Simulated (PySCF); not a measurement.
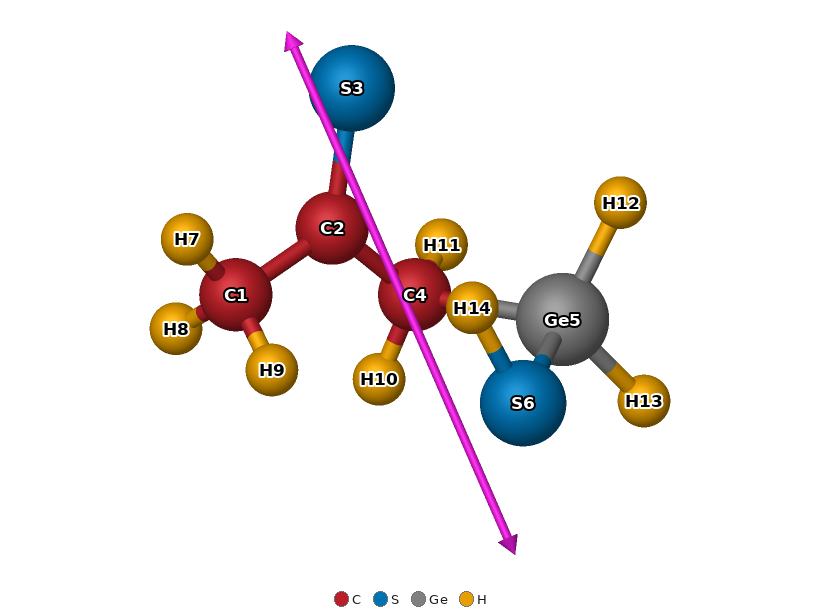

The double arrow shows the direction of the transition dipole to excited singlet state 2 (its length means nothing). The geometry was computed by an optimisation with GFN2-xTB. No frequency run is at hand to confirm it as a minimum. Method: TDDFT ωB97X-D/def2-SVPD, vertical, gas phase, core orbitals frozen in the response (PySCF 2.14.0).

Question. Where does the transition lie, and how strong is it?

Answer. 5.01 eV (248 nm), oscillator strength 0.19, mainly HOMO−1 → LUMO (weight 0.91); transition dipole 3.20 D.

The geometry is semi-empirical. Around Ge such bond lengths and angles can be off by a tenth of an ångström or more and by several degrees, and values that hang on the shape move with them.

Time and hardware: the TDDFT wB97X-D/def2-SVPD run behind this (14 atoms in its input) took 96 s of wall time on one thread of Arm Neoverse N1, with a peak memory of 1 GiB. The host was shared with other jobs, which can slow a run.
